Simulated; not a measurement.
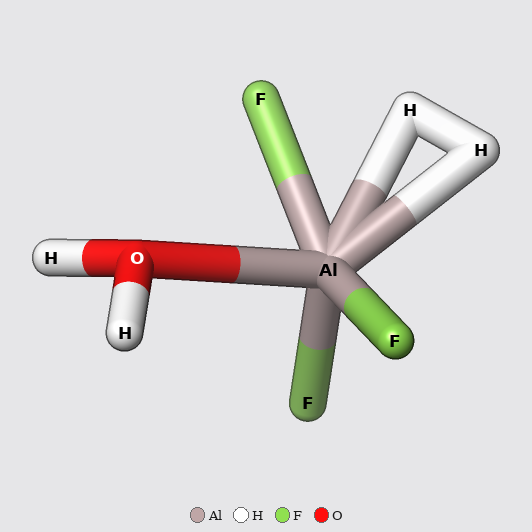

Starting geometry of the run.

Input file:

```yaml
crystal:
  periodic: [false, false, false]
  atoms:
    - {symbol: Al, position_ang: [-0.261813, -0.377534, 0.220140]}
    - {symbol: H, position_ang: [-1.991664, -0.125844, 0.573223]}
    - {symbol: F, position_ang: [-0.431416, -1.619837, -0.916640]}
    - {symbol: F, position_ang: [0.555880, -0.894459, 1.570230]}
    - {symbol: H, position_ang: [1.739878, 0.955336, -0.431321]}
    - {symbol: O, position_ang: [1.099562, 0.372470, -0.870488]}
    - {symbol: H, position_ang: [-1.659390, 0.578830, 0.661851]}
    - {symbol: F, position_ang: [-0.600023, 1.416137, 0.592066]}
    - {symbol: H, position_ang: [1.548886, -0.305101, -1.399060]}
basis:
  gaussian: {orbitals: def2-TZVP}
hamiltonian: {xc: pbe0, dispersion: d4}
relax: {f_tol: 0.005, max_steps: 200}
```

Command:

```sh
dft run in.yaml --threads 4 --pin off --events-out ev --progress --plain --max-ram 9574MiB
```

What the program printed (its end):

```
1074 factors; their error is unknown
mean field -16858.25913748 eV, -619.5295963640 hartree, gradient 7.1e-5 eV, S^2 0.000000; 1 other end points of the search recorded, 0 dependent functions left out
the calculation of the forces begins
reference -16858.25916859 eV, -619.5295975071 hartree; 26, 26 occupied and 159, 159 virtual orbitals, 1074 factors
Total energy: -16858.36746174 eV, -619.5335772071 hartree
Atom 0 at    -0.134641    -0.102112    -0.091061 Å, force     0.000513     0.000378    -0.001860 eV/Å
Atom 1 at    -2.352626    -0.568056     1.148330 Å, force    -0.000081     0.000326    -0.000634 eV/Å
Atom 2 at    -1.036853    -0.867312    -1.235628 Å, force    -0.002493    -0.000726     0.001044 eV/Å
Atom 3 at     0.459567    -1.013380     1.159461 Å, force     0.000322    -0.000410    -0.000144 eV/Å
Atom 4 at     1.831957     1.067208    -1.020827 Å, force     0.000163     0.000769    -0.000265 eV/Å
Atom 5 at     1.593308     0.134339    -0.956903 Å, force     0.001736    -0.000463     0.001417 eV/Å
Atom 6 at    -2.267498     0.156309     1.320756 Å, force    -0.000089    -0.000180     0.000395 eV/Å
Atom 7 at    -0.386758     1.519022     0.153973 Å, force    -0.000028    -0.000248     0.000073 eV/Å
Atom 8 at     2.293444    -0.326020    -0.478101 Å, force    -0.000043     0.000555    -0.000025 eV/Å
Dipole moment:     0.932495     0.250980    -0.170995 e Å
```

Time and hardware: a run of the PBE0-D4/def2-TZVP calculation behind this (9 atoms in its input) took 75 s on 4 threads of Arm Neoverse V2. The host was shared with other jobs. The program was a development build.
